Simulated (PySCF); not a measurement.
**CF2Si (charge −1, doublet): density, localisation and related maps**

```xyz
4

C     1.4674   -1.2572    0.2075
F     0.1010    1.3369   -1.0027
F     0.9271    1.6272    1.4051
Si    0.8908    0.4059    0.2020
```

Geometry: BLYP-D3(BJ)/def2-SVPD.

These are results of Gaussian-basis quantum chemistry of an isolated molecule with PySCF, energy and nuclear gradient, functional PBE0 (PySCF 2.14.0), not measurements.

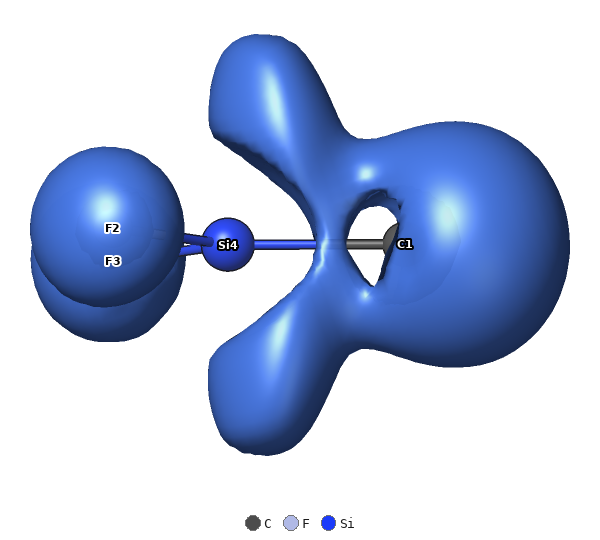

Figure 1. Isosurface of the electron localisation function at 0.75 (blue), seen from one side. Core shells and regions of very low density are left out.

Identify the bonds, lone pairs and shells in this picture.

Answer. At this value the surface marks out two regions wrapped around F (its lone pairs, merged into a ring or cap) and one joined region spread over several atoms (C, Si), in which their bonds and any lone pairs are merged.


Si–F (1.71 Å): the ELF peaks at about 0.85 in the valence shell of F, 0.5 Å from its nucleus, and is about 0.55 at the midpoint. C–Si (1.76 Å): the ELF peaks at about 0.80 between the atoms (localised, covalent bonding).

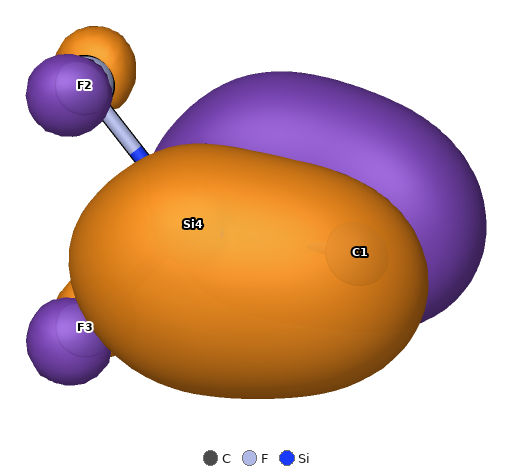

Figure 2. The HOMO (β) at ±0.1 Å⁻³ᐟ² (orange and purple are the two phases), seen at a tilt.

Describe this orbital and give its energy.

Answer. By Hirshfeld shares it lies mainly on C1 (about 50 %) and Si4 (about 45 %); it changes sign across the molecular plane (π type); π-bonding across C1–Si4. Its energy is −0.45 eV.

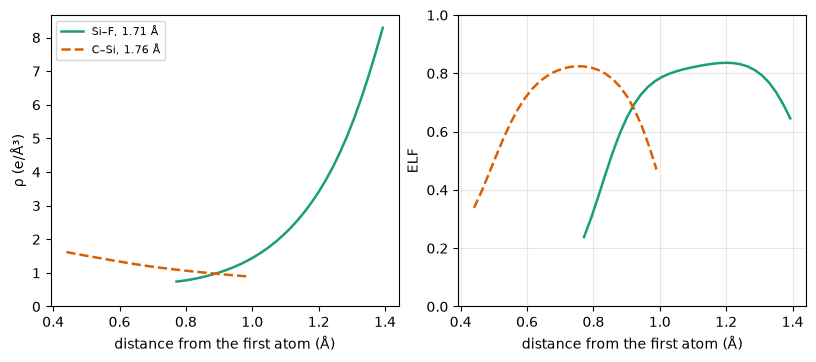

Figure 3. Electron density and ELF along straight lines between neighbouring atoms. The curves leave out the atomic cores.

Compare the contacts.

Answer. Si–F (1.71 Å): ρ at the midpoint is about 0.89 e/Å³; the ELF peaks at about 0.85 in the valence shell of F, 0.5 Å from its nucleus, and is about 0.55 at the midpoint.
C–Si (1.76 Å): ρ at the midpoint is about 0.99 e/Å³; the ELF peaks at about 0.80 between the atoms (a covalent bond).

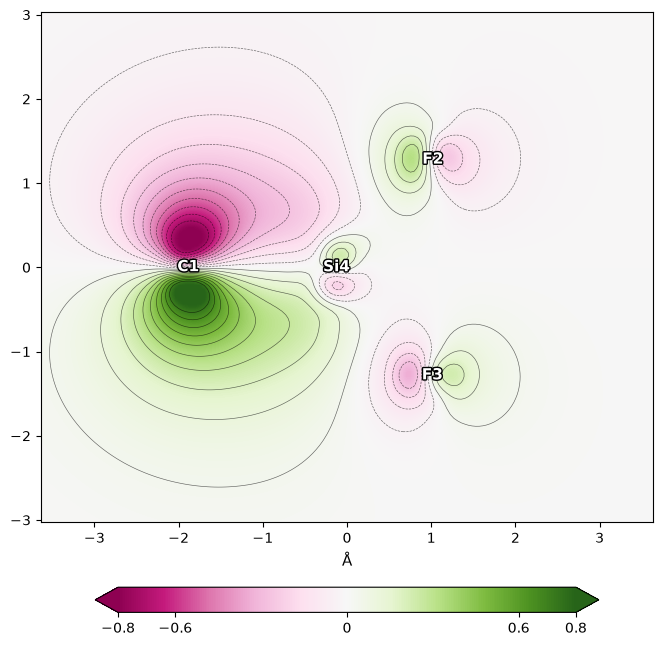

Figure 4. The HOMO−1 (α) on the molecular plane (values in Å⁻³ᐟ²; the overall sign is arbitrary).

Describe this orbital and give its energy.

Answer. Its weight (Hirshfeld) is mainly on C1 (about 70 %) and Si4 (about 25 %); it is symmetric in the molecular plane (an in-plane orbital: σ, lone-pair or in-plane π type). Its energy is −1.35 eV.

The PySCF run behind this (4 atoms in its input) took 3.2 min of wall time on 2 threads of AMD EPYC (Zen 3). The host was shared with other jobs, which can slow a run.
